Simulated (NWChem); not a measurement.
## Energy and gradient calculation, with input and output: C$_{3}$H$_{5}$Cl (charge +1) (part 1 of 3)

- system: C$_{3}$H$_{5}$Cl, charge +1, multiplicity 2, SMILES [CH2][CH+]CCl
- method: HF/STO-3G, UHF (NWChem 7.3.0)

The geometry comes from this level: GFN2-xTB.

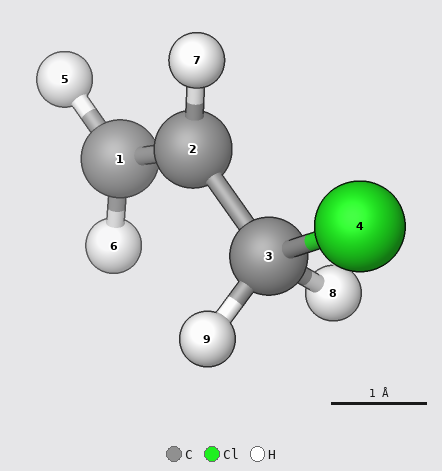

**Figure 1.** The input geometry (ball-and-stick view, seen at a tilt; atoms are numbered from 1 in the order of the input). Bond lengths as drawn: C–C 1.35 to 1.47 Å, C–Cl 1.76 Å and C–H 1.08 to 1.11 Å.

## Input file
```
start run
title "C3H5Cl gradient"
memory total 2200 mb
charge 1

geometry units atomic noautosym nocenter noautoz
  C    0.59450784   2.56466071  -0.65624519
  C    0.30082550   0.05278005  -1.03264084
  C   -0.54987251  -1.65430404   0.98721182
  Cl  -0.87386605  -4.85631268   0.15928502
  H    1.23750605   3.78430885  -2.15952232
  H    0.22128693   3.44971394   1.14513624
  H    0.70021912  -0.76095492  -2.86801844
  H   -2.36964097  -1.01810885   1.79433275
  H    0.73901520  -1.56180195   2.63046097
end

basis spherical bse
  * library STO-3G
end

scf
  nopen 1
  uhf
  thresh 1e-08
  maxiter 80
end

task scf gradient
```

Run as:
```bash
nwchem run.nw > run.out
```

## The program's output
```
Northwest Computational Chemistry Package (NWChem) 7.3.0
             --------------------------------------------------------

           Job information
           ---------------

    nwchem branch   = 7.3.0
    use scalapack   = T
    input           = run.nw
    prefix          = run.
    data base       = ./run.db
    status          = startup
    nproc           =        1

           Memory information
           ------------------

    heap     =     72089596 doubles =      550.0 Mbytes
    stack    =     72089601 doubles =      550.0 Mbytes
    global   =    144179200 doubles =     1100.0 Mbytes (distinct from heap & stack)
    total    =    288358397 doubles =     2200.0 Mbytes
    verify   = yes
    hardfail = no

           Directory information
           ---------------------

  0 permanent = .
  0 scratch   = .

                                NWChem Input Module
                                -------------------

                                  C3H5Cl gradient
                                  ---------------

                             Geometry "geometry" -> ""
                             -------------------------

 Output coordinates in a.u. (scale by  1.000000000 to convert to a.u.)

  No.       Tag          Charge          X              Y              Z
 ---- ---------------- ---------- -------------- -------------- --------------
    1 C                    6.0000     0.59450784     2.56466071    -0.65624519
    2 C                    6.0000     0.30082550     0.05278005    -1.03264084
    3 C                    6.0000    -0.54987251    -1.65430404     0.98721182
    4 Cl                  17.0000    -0.87386605    -4.85631268     0.15928502
    5 H                    1.0000     1.23750605     3.78430885    -2.15952232
    6 H                    1.0000     0.22128693     3.44971394     1.14513624
    7 H                    1.0000     0.70021912    -0.76095492    -2.86801844
    8 H                    1.0000    -2.36964097    -1.01810885     1.79433275
    9 H                    1.0000     0.73901520    -1.56180195     2.63046097

      Atomic Mass
      -----------

      C                 12.000000
      Cl                34.968850
      H                  1.007825

 Effective nuclear repulsion energy (a.u.)     143.0668333013

            Nuclear Dipole moment (a.u.)
            ----------------------------
        X                 Y               Z
 ---------------- ---------------- ----------------
   -12.2545715400   -72.8853381700    -0.9598107200

            XYZ format geometry
            -------------------
     9
 geometry
 C                     0.31460002     1.35716010    -0.34727002
 C                     0.15919001     0.02793000    -0.54645004
 C                    -0.29098002    -0.87542006     0.52241004
 Cl                   -0.46243003    -2.56985018     0.08429001
 H                     0.65486005     2.00257015    -1.14277008
 H                     0.11710001     1.82551013     0.60598005
 H                     0.37054003    -0.40268003    -1.51769011
 H                    -1.25396009    -0.53876004     0.94952007
 H                     0.39107003    -0.82647006     1.39198010

 ==============================================================================
                                internuclear distances
 ------------------------------------------------------------------------------
       center one      |      center two      | atomic units |       a.u.
 ------------------------------------------------------------------------------
    2 C                |   1 C                |     2.55685  |     2.55685
    3 C                |   2 C                |     2.77806  |     2.77806
    4 Cl               |   3 C                |     3.32315  |     3.32315
    5 H                |   1 C                |     2.03981  |     2.03981
    6 H                |   1 C                |     2.04147  |     2.04147
    7 H                |   2 C                |     2.04702  |     2.04702
    8 H                |   3 C                |     2.08992  |     2.08992
    9 H                |   3 C                |     2.09047  |     2.09047
 ------------------------------------------------------------------------------
                         number of included internuclear distances:          8
 ==============================================================================

 ==============================================================================
                                 internuclear angles
 ------------------------------------------------------------------------------
        center 1       |       center 2       |       center 3       |  degrees
 ------------------------------------------------------------------------------
    2 C                |   1 C                |   5 H                |   121.01
    2 C                |   1 C                |   6 H                |   122.33
    5 H                |   1 C                |   6 H                |   116.66
    1 C                |   2 C                |   3 C                |   122.13
    1 C                |   2 C                |   7 H                |   120.01
    3 C                |   2 C                |   7 H                |   117.86
    2 C                |   3 C                |   4 Cl               |   116.15
    2 C                |   3 C                |   8 H                |   111.12
    2 C                |   3 C                |   9 H                |   110.83
    4 Cl               |   3 C                |   8 H                |   107.74
    4 Cl               |   3 C                |   9 H                |   107.37
    8 H                |   3 C                |   9 H                |   102.70
 ------------------------------------------------------------------------------
                            number of included internuclear angles:         12
 ==============================================================================

 Summary of "ao basis" -> "" (spherical)
 ------------------------------------------------------------------------------
       Tag                 Description            Shells   Functions and Types
 ---------------- ------------------------------  ------  ---------------------
 *                           STO-3G                   on all atoms

                      Basis "ao basis" -> "ao basis" (spherical)
                      -----
  [basis functions not shown]

 Summary of "ao basis" -> "ao basis" (spherical)
 ------------------------------------------------------------------------------
       Tag                 Description            Shells   Functions and Types
 ---------------- ------------------------------  ------  ---------------------
 C                           STO-3G                  3        5   2s1p
 Cl                          STO-3G                  5        9   3s2p
 H                           STO-3G                  1        1   1s

                                 NWChem SCF Module
                                 -----------------

                                  C3H5Cl gradient

  ao basis        = "ao basis"
  functions       =    29
  atoms           =     9
  alpha electrons =    20
  beta  electrons =    19
  charge          =   1.00
  wavefunction    = UHF
  input vectors   = atomic
  output vectors  = ./run.movecs
  use symmetry    = F
  symmetry adapt  = F

 Summary of "ao basis" -> "ao basis" (spherical)
 ------------------------------------------------------------------------------
       Tag                 Description            Shells   Functions and Types
 ---------------- ------------------------------  ------  ---------------------
 C                           STO-3G                  3        5   2s1p
 Cl                          STO-3G                  5        9   3s2p
 H                           STO-3G                  1        1   1s

 Forming initial guess at       0.0s

      Superposition of Atomic Density Guess
      -------------------------------------

 Sum of atomic energies:        -568.41919425

 Renormalizing density from      40.00 to     39

      Non-variational initial energy
      ------------------------------

 Total energy =    -560.142303
 1-e energy   =   -1042.448531
 2-e energy   =     339.239395
 HOMO         =      -0.386832
 LUMO         =      -0.054233

 Starting SCF solution at       0.0s

 ----------------------------------------------
         Quadratically convergent UHF

 Convergence threshold     :          1.000E-08
 Maximum no. of iterations :           80
 Integral*density screening:          1.000E-10
 ----------------------------------------------

              iter       energy          gnorm     gmax       time
             ----- ------------------- --------- --------- --------
                 1     -569.2656294625  6.02D-01  2.54D-01      0.1
                 2     -569.3604674604  1.79D-01  4.42D-02      0.1
                 3     -569.3687876017  1.35D-02  3.51D-03      0.3
                 4     -569.3688648094  1.09D-04  4.33D-05      0.6
                 5     -569.3688648151  4.62D-09  1.35D-09      1.1

       Final UHF  results
       ------------------

         Total SCF energy =   -569.368864815075
      One electron energy =  -1058.228318253483
      Two electron energy =    345.792620137100
 Nuclear repulsion energy =    143.066833301309

                       Sz =      0.5000
                 Sz(Sz+1) =      0.7500
                      S^2 =      0.7545

        Time for solution =      1.0s

          Final alpha eigenvalues
          -----------------------

              1
    1 -103.9101
    2  -11.4782
    3  -11.4462
    4  -11.3715
    5  -10.5873
    6   -8.0317
    7   -8.0254
    8   -8.0254
    9   -1.4134
   10   -1.2840
   11   -1.1309
   12   -1.0522
   13   -0.9271
   14   -0.8982
   15   -0.8514
   16   -0.7924
   17   -0.7125
   18   -0.6962
   19   -0.5814
   20   -0.5715
   21   -0.1140
   22    0.1445
   23    0.3058
   24    0.3590
   25    0.3727
   26    0.4055
   27    0.4418
   28    0.5662
   29    0.5832

          Final beta eigenvalues
          ----------------------

              1
    1 -103.9100
    2  -11.4692
    3  -11.4311
    4  -11.3728
    5  -10.5873
    6   -8.0316
    7   -8.0254
    8   -8.0252
    9   -1.3575
   10   -1.2577
   11   -1.1111
   12   -1.0321
   13   -0.9106
   14   -0.8844
   15   -0.8162
   16   -0.7870
   17   -0.6947
   18   -0.5803
   19   -0.5719
   20   -0.2345
   21    0.0534
   22    0.1449
   23    0.3126
   24    0.3841
   25    0.3956
   26    0.4185
   27    0.4506
   28    0.5850
   29    0.6001

                    UHF Final Alpha Molecular Orbital Analysis
                    ------------------------------------------

 Vector    9  Occ=1.000000D+00  E=-1.413437D+00
              MO Center=  1.3D-01,  3.2D-01, -2.9D-01, r^2= 1.5D+00
   Bfn.  Coefficient  Atom+Function         Bfn.  Coefficient  Atom+Function
  ----- ------------  ---------------      ----- ------------  ---------------
     7      0.489732  2 C  s                  2      0.409307  1 C  s
    12      0.241761  3 C  s                  6     -0.181623  2 C  s
     1     -0.151726  1 C  s

 Vector   10  Occ=1.000000D+00  E=-1.284035D+00
              MO Center= -2.2D-01, -1.1D+00,  1.2D-01, r^2= 2.8D+00
   Bfn.  Coefficient  Atom+Function         Bfn.  Coefficient  Atom+Function
  ----- ------------  ---------------      ----- ------------  ---------------
    21      0.582213  4 Cl s                 12      0.388019  3 C  s
     2     -0.314702  1 C  s                 17     -0.181308  4 Cl s
     9     -0.172233  2 C  py

 Vector   11  Occ=1.000000D+00  E=-1.130936D+00
              MO Center= -9.4D-02, -6.4D-01, -6.1D-02, r^2= 4.0D+00
   Bfn.  Coefficient  Atom+Function         Bfn.  Coefficient  Atom+Function
  ----- ------------  ---------------      ----- ------------  ---------------
    21      0.651111  4 Cl s                  2      0.383315  1 C  s
     7     -0.285502  2 C  s                 12     -0.248384  3 C  s
    17     -0.183697  4 Cl s                  9      0.180634  2 C  py
    14     -0.175816  3 C  py

 Vector   12  Occ=1.000000D+00  E=-1.052179D+00
              MO Center=  4.7D-02, -1.0D-02, -1.8D-01, r^2= 2.9D+00
   Bfn.  Coefficient  Atom+Function         Bfn.  Coefficient  Atom+Function
  ----- ------------  ---------------      ----- ------------  ---------------
     7      0.357689  2 C  s                 12     -0.317761  3 C  s
    10     -0.283003  2 C  pz                21      0.280790  4 Cl s
    27      0.246283  7 H  s                  2     -0.238754  1 C  s
    26     -0.179925  6 H  s                  5     -0.167460  1 C  pz
     4     -0.162181  1 C  py

 Vector   13  Occ=1.000000D+00  E=-9.270736D-01
              MO Center=  2.7D-01,  7.2D-01, -5.3D-01, r^2= 2.8D+00
   Bfn.  Coefficient  Atom+Function         Bfn.  Coefficient  Atom+Function
  ----- ------------  ---------------      ----- ------------  ---------------
     4      0.393252  1 C  py                25      0.322206  5 H  s
     5     -0.288096  1 C  pz                10     -0.280086  2 C  pz
     9     -0.272543  2 C  py                21     -0.256691  4 Cl s
    12      0.189751  3 C  s                 27      0.187971  7 H  s

 Vector   14  Occ=1.000000D+00  E=-8.982043D-01
              MO Center=  3.5D-02,  4.0D-01,  9.6D-02, r^2= 2.5D+00
   Bfn.  Coefficient  Atom+Function         Bfn.  Coefficient  Atom+Function
  ----- ------------  ---------------      ----- ------------  ---------------
     9     -0.388587  2 C  py                 5      0.353386  1 C  pz
    15     -0.306769  3 C  pz                26      0.296708  6 H  s
     4      0.295208  1 C  py                28     -0.158896  8 H  s
    29     -0.157516  9 H  s

 Vector   15  Occ=1.000000D+00  E=-8.513629D-01
              MO Center= -2.0D-01, -5.3D-01,  4.2D-01, r^2= 1.9D+00
   Bfn.  Coefficient  Atom+Function         Bfn.  Coefficient  Atom+Function
  ----- ------------  ---------------      ----- ------------  ---------------
    13      0.488688  3 C  px                 8      0.319767  2 C  px
    28     -0.300051  8 H  s                 29      0.300599  9 H  s
     3      0.237409  1 C  px                22      0.154128  4 Cl px

 Vector   16  Occ=1.000000D+00  E=-7.924461D-01
              MO Center=  1.2D-01,  3.1D-01, -2.7D-01, r^2= 2.7D+00
   Bfn.  Coefficient  Atom+Function         Bfn.  Coefficient  Atom+Function
  ----- ------------  ---------------      ----- ------------  ---------------
    10      0.434403  2 C  pz                 5     -0.373886  1 C  pz
    15     -0.318415  3 C  pz                27     -0.301499  7 H  s
    26     -0.267793  6 H  s                 25      0.263633  5 H  s

 Vector   17  Occ=1.000000D+00  E=-7.124695D-01
              MO Center=  8.4D-02,  3.6D-01, -1.3D-01, r^2= 2.4D+00
   Bfn.  Coefficient  Atom+Function         Bfn.  Coefficient  Atom+Function
  ----- ------------  ---------------      ----- ------------  ---------------
     3      0.611445  1 C  px                 8      0.453586  2 C  px
    13     -0.270567  3 C  px                28      0.214591  8 H  s
    22     -0.205684  4 Cl px                29     -0.202595  9 H  s
     5      0.176365  1 C  pz

 Vector   18  Occ=1.000000D+00  E=-6.961504D-01
              MO Center= -3.8D-01, -2.0D+00,  1.9D-01, r^2= 2.2D+00
   Bfn.  Coefficient  Atom+Function         Bfn.  Coefficient  Atom+Function
  ----- ------------  ---------------      ----- ------------  ---------------
    23      0.628337  4 Cl py                14     -0.458673  3 C  py
    21     -0.375535  4 Cl s                 15     -0.224520  3 C  pz
    19     -0.183697  4 Cl py                12      0.152570  3 C  s

 Vector   19  Occ=1.000000D+00  E=-5.813842D-01
              MO Center= -4.5D-01, -2.5D+00,  1.0D-01, r^2= 1.2D+00
   Bfn.  Coefficient  Atom+Function         Bfn.  Coefficient  Atom+Function
  ----- ------------  ---------------      ----- ------------  ---------------
    24      0.950759  4 Cl pz                22     -0.296929  4 Cl px
    20     -0.255312  4 Cl pz                23     -0.182420  4 Cl py
```

The NWChem run behind this (9 atoms in its input) took 1.7 s of wall time on one thread of AMD EPYC 9R45 (Zen 5). The host was shared, so the time is rough.
